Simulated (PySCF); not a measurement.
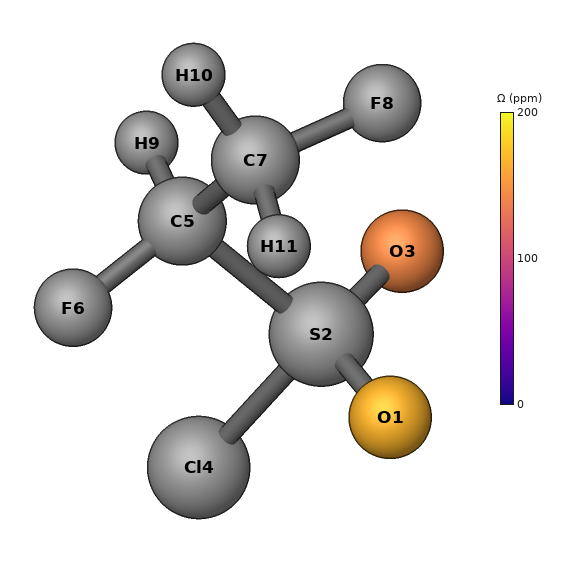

The O atoms are coloured by the span of their shielding tensor. Computed geometry: GFN2-xTB optimisation. No frequency run is at hand to confirm it as a minimum. Method: GIAO PBE0/pcSseg-1 NMR shielding, non-relativistic, gas phase (PySCF 2.14.0). Principal shieldings σ11 ≤ σ22 ≤ σ33, span Ω = σ33 − σ11, skew κ = 3(σiso − σ22)/Ω.

Question. Which O atom has the most anisotropic shielding?

Answer. O1, with a span of 168 ppm.

Give the shielding tensors of the O atoms.

```tsv
atom	σ11	σ22	σ33	σiso	Ω	κ
O1	−33.9	52.6	133.8	50.8	167.7	−0.03
O3	−49.1	21.0	94.4	22.1	143.6	0.02
```

Shieldings and span in ppm.

Timing: the PBE0/pcSseg-1 NMR shielding run behind this (11 atoms in its input) took 22 s (wall time) on one thread of Arm Neoverse V2, with a peak memory of 0.74 GiB. The host was shared, so the time is rough.
